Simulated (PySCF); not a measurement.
## Run report: C₆H₃BrNS, EPR calculation

System: C₆H₃BrNS, multiplicity 2, SMILES Brc1[c]c2[nH]ccc2s1.
Method: UKS B3LYP, def2-TZVP-core on Br, pcH-1 on C H N S, non-relativistic, mean-field spin-orbit, GIAO (PySCF 2.14.0).

It belongs to a series of runs on one base structure; here: H removed from aryl C.

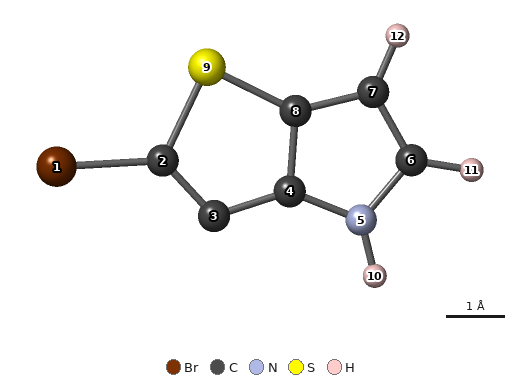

*The input geometry (ball-and-stick view, seen on its broad side; atoms are numbered from 1 in the order of the input).*

Bond lengths as drawn: Br–C 1.87 Å, C–C 1.33 to 1.41 Å, C–H 1.07 Å, C–N 1.36 Å, C–S 1.74 to 1.80 Å and H–N 1.01 Å.

Summary

| quantity | value |
| --- | --- |
| outcome | converged |
| total energy | −3257.483946 hartree |
| ⟨S²⟩ | 0.759 |
| isotropic g | 2.0008 |
| hardware | 1 CPU thread, shared host |
| wall time | 6.1 min |
| peak memory | 1.4 GiB |

The input
```
{"job": {"kind": "epr", "basis": "pcH-1"}, "charge": 0, "multiplicity": 2}
Br     4.294514    -0.022003    -0.321871
C      2.432261     0.006600    -0.170930
C      1.528053    -0.875454    -0.586561
C      0.202824    -0.536160    -0.322844
N     -1.052591    -1.018718    -0.496946
C     -1.934230    -0.137183     0.057100
C     -1.259745     0.927286     0.602469
C      0.102351     0.689486     0.362238
S      1.656564     1.397852     0.673211
H     -1.292699    -1.878041    -0.961645
H     -2.989535    -0.323138     0.030689
H     -1.686568     1.768787     1.109062
```

The first line tells a small driver script what to run in PySCF; the rest is the geometry in Å.

Launched with:
```bash
OMP_NUM_THREADS=1 python <driver script> task.json out
```

Log
```
UKS, coarse grid
  cycle   1  E = -3257.33326550  |g| = 1.62e+00
  cycle   2  E = -3256.96135011  |g| = 1.06e+00
  cycle   3  E = -3256.81555060  |g| = 1.12e+00
  cycle   4  E = -3257.45314664  |g| = 2.35e-01
  cycle   5  E = -3257.47080183  |g| = 1.54e-01
  cycle   6  E = -3257.48122898  |g| = 7.22e-02
  cycle   7  E = -3257.48369668  |g| = 1.61e-02
  cycle   8  E = -3257.48385105  |g| = 8.83e-03
  cycle   9  E = -3257.48390494  |g| = 4.68e-03
  cycle  10  E = -3257.48392910  |g| = 1.99e-03
  cycle  11  E = -3257.48394033  |g| = 1.13e-03
  cycle  12  E = -3257.48394408  |g| = 6.76e-04
UKS, final grid
  cycle   1  E = -3257.48394488  |g| = 8.88e-04
  cycle   2  E = -3257.48394444  |g| = 1.51e-03
  cycle   3  E = -3257.48394561  |g| = 1.84e-04
  cycle   4  E = -3257.48394570  |g| = 1.48e-04
  cycle   5  E = -3257.48394582  |g| = 6.89e-05
  cycle   6  E = -3257.48394584  |g| = 4.27e-05
  cycle   7  E = -3257.48394585  |g| = 1.71e-05
E = -3257.48394585 Eh   <S^2> = 0.7586 (exact 0.7500)
g shifts (ppm)      1          2          3
  rmc          -172       -172       -172
  gc             21          6         15
  oz_so       -8324      -3604       7676
  total       -8460      -3769       7534
hyperfine (MHz)  atom isotope    a_iso     a_fc   dipolar eigenvalues
    0  79Br      21.55      15.61    -30.14    -16.59     46.73
    1   13C      14.85      15.53    -16.59     -2.84     19.43
    2   13C     425.66     426.08    -76.74    -58.49    135.22
    3   13C      21.43      21.55    -10.38     -5.24     15.62
    4   14N       1.51       1.53     -0.39     -0.36      0.75
    5   13C       1.38       1.37     -1.06     -0.11      1.17
    6   13C       1.06       1.01     -1.64     -0.51      2.15
    7   13C      54.20      54.15     -5.14     -2.52      7.66
    8   33S      -0.17      -0.28    -12.30     -9.85     22.16
    9    1H       1.64       1.66     -2.85     -2.09      4.94
   10    1H      -1.21      -1.21     -0.95     -0.80      1.75
   11    1H       8.64       8.63     -1.31     -0.48      1.79
```

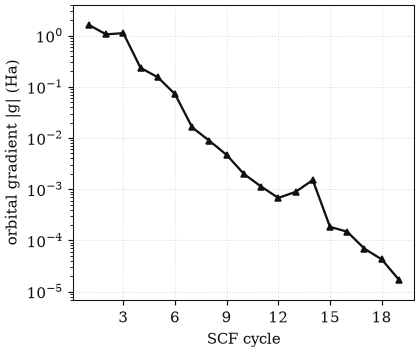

*Convergence of the self-consistent field: orbital gradient |g| against the SCF cycle.*

All cycles printed in the log are drawn one after another.

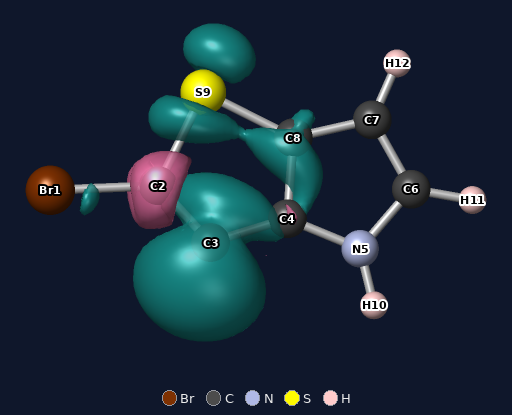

*Isosurfaces of the spin density at +0.015 (teal) and −0.015 e/Å³ (pink), seen face on.*

The unpaired spin (1 electron) lies mostly on C3 (about 0.8) and S9 (about 0.1), in electrons by Hirshfeld's partition.

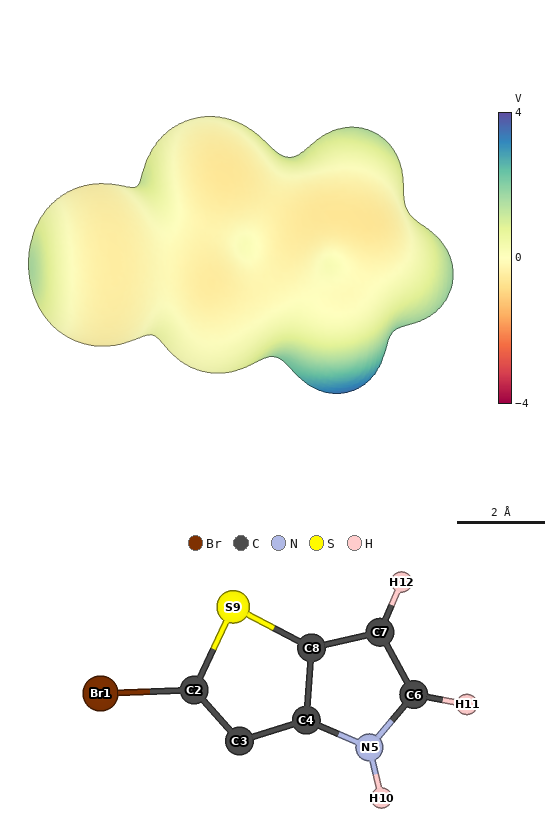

*The molecular electrostatic potential painted on the density surface at 0.004 e/bohr³, seen at a tilt; the colour scale runs from red (negative) to blue (positive). The bare structure is drawn below in the same view.*

A positive charge is drawn to the negative regions and a negative charge to the positive ones.

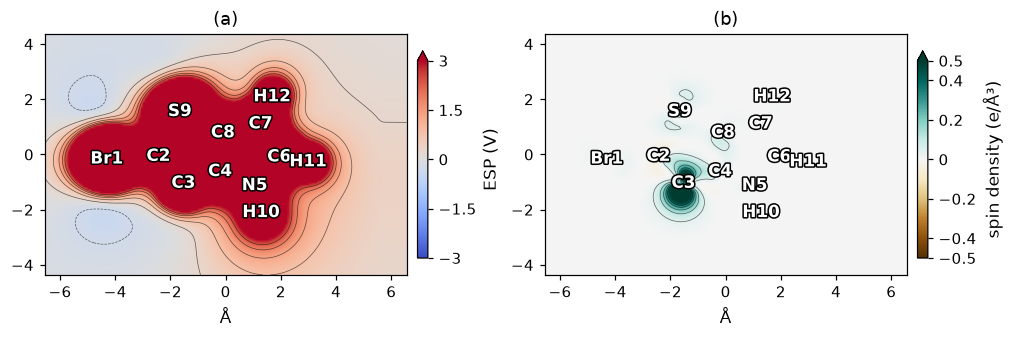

*(a) electrostatic potential; (b) spin density (α minus β) on the molecular plane.*

Atoms in the plane: Br, C, N, S and H. The unpaired spin (1 electron) lies mostly on C3 (about 0.8) and S9 (about 0.1), in electrons by Hirshfeld's partition.

Hardware used: one thread of Arm Neoverse V1. The machine was shared with other jobs.
